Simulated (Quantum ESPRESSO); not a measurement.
# Dipole at the next field: 1T-BiTeBr, 1 layer

How the rows were computed: Quantum ESPRESSO 7.5, PBE, GBRV ultrasoft; sawtooth field along the normal with dipole correction, ions clamped, threshold 1e-9 Ry; cell area 16.364 Å².

| field (V/Å) | dipole (e Å a cell) |
| --- | --- |
| 0 | 0.07099 |
| 0.1 | 0.12109 |
| 0.2 | 0.17111 |

To predict: What is the dipole at 0.3 V/Å, and what electrostatic thickness 4πα/A follows from the rows?

**Fit.** The slope is (0.17111 − (0.07099))/0.2 = 0.5006 e Å²/V, so 4πα/A = 180.95 × 0.5006/16.364 = 5.54 Å. Linear response gives p = 0.07099 + 0.5006 × (0.3) = 0.22117 e Å; a parabola through the three rows gives 0.22105.

**The withheld run.** p = 0.22106 e Å. The line misses by 0.1 % of the induced dipole and the parabola by 0.0 %. The response is linear over this range.

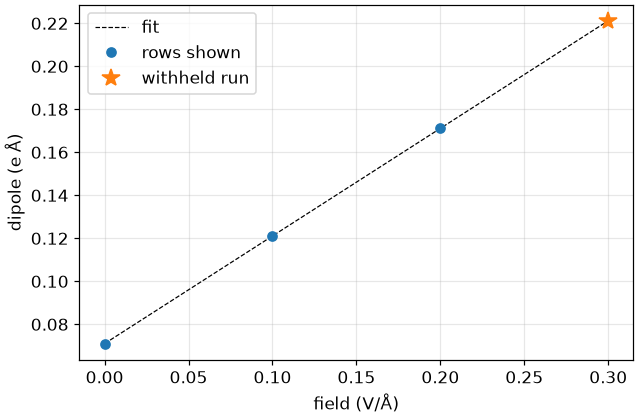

The rows shown, the fit and the withheld run.

**Limits.** Electrons alone respond; local and semilocal functionals tend to overscreen.

Wall times in the study that this comes from, which may hold more runs than are used here (Quantum ESPRESSO's pw.x, SCF, PBE, BiTeBr, 3 atoms, k-mesh 6×6×1, cutoff 40 Ry): 4 runs, 19 to 24 s each, on 4 MPI ranks of Arm Neoverse V2, shared host.
